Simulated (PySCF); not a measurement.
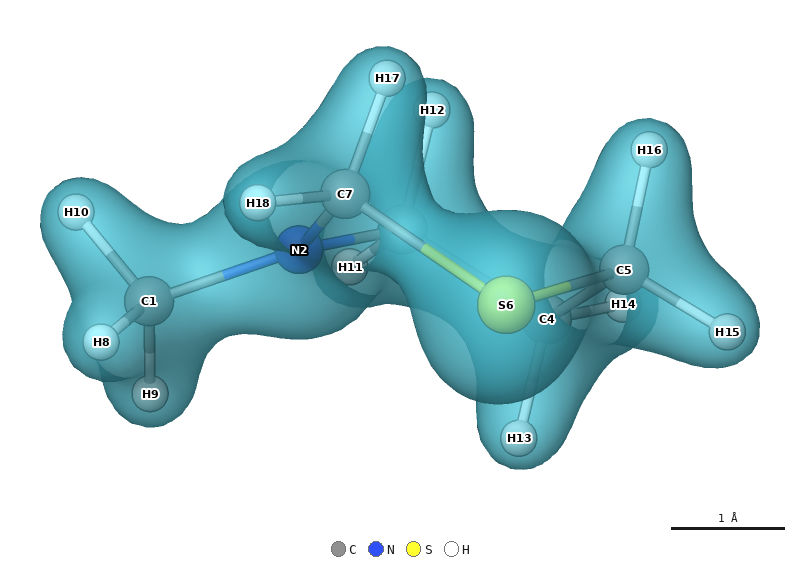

C$_{5}$H$_{11}$NS. Isosurface of the electron density at 0.8 e/Å³ (cyan), seen from one side.

Geometry: GFN2-xTB.

All numbers below come from PBE0/pcSseg-1, SCF density, gas phase, non-relativistic in PySCF.

```xyz
18

C    -2.1879    0.0360    0.5143
N    -0.8511    0.2264    0.0333
C    -0.1637   -0.8157   -0.6788
C     1.1780   -1.1360   -0.0053
C     2.0852    0.0844    0.0264
S     1.3508    1.4206    1.0242
C    -0.2258    1.4787    0.0347
H    -2.4106    0.7844    1.2732
H    -2.2835   -0.9505    0.9719
H    -2.9370    0.1206   -0.2877
H    -0.7913   -1.7076   -0.6950
H     0.0252   -0.5098   -1.7222
H     0.9942   -1.4695    1.0178
H     1.6751   -1.9410   -0.5513
H     3.0441   -0.1441    0.4884
H     2.2543    0.4754   -0.9798
H     0.0859    1.8058   -0.9668
H    -0.8420    2.2420    0.5027
```

How is the density connected at this value?

Answer. At this value the surface is in one piece. It bridges the shortest C–N (1.40 Å), C–C (1.52 Å), C–S (1.82 Å) and C–H (1.09 Å) contacts, where the density stays above the isovalue. On the grid the lowest density along these lines, outside the cores, is 2 e/Å³ (C–N, 1.40 Å), 1.7 e/Å³ (C–C, 1.52 Å), 1.2 e/Å³ (C–S, 1.82 Å) and 1.9 e/Å³ (C–H, 1.09 Å).

The PBE0/pcSseg-1 NMR shielding run behind this (18 atoms in its input) took 30 s (wall time) on one thread of Arm Neoverse V1, with a peak memory of 0.86 GiB. The host was shared, so the time is rough.
